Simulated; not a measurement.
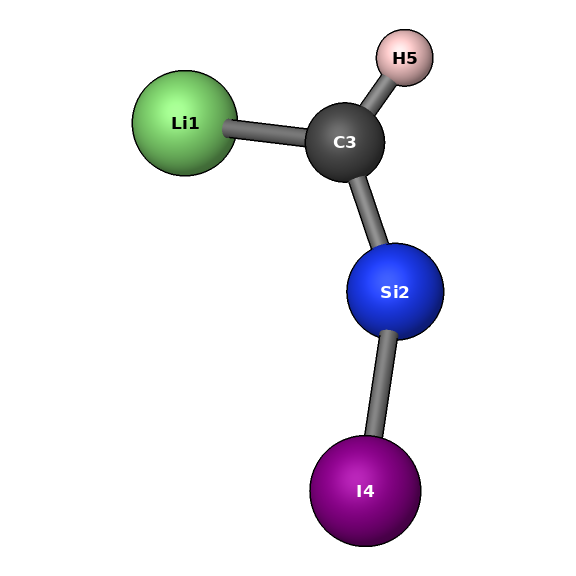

The questions are on Mulliken charges. The species has charge +1 and is a spin singlet. The computed structure is the end point of a PBE0-D4/def2-TZVP optimisation. No frequency run is at hand to confirm it as a minimum. Method: RKS PBE0-D4/def2-TZVP, core potentials on I.

Which atom carries the highest charge (most positive or least negative)?

Answer. Li1 (0.89 e).

And the lowest?

Answer. C3 (−0.69 e).

Give the Mulliken charges atom by atom.

```
atom  value (e)
 Li1       0.89
 Si2       0.36
  C3      −0.69
  I4       0.21
  H5       0.24
```

Mulliken values depend strongly on the basis set and can even reverse the polarity of a bond.

Run time: the PBE0-D4/def2-TZVP run behind this (5 atoms in its input) took 41 s of wall time on 2 threads of Arm Neoverse V1. The host was shared, and the program was a development build.
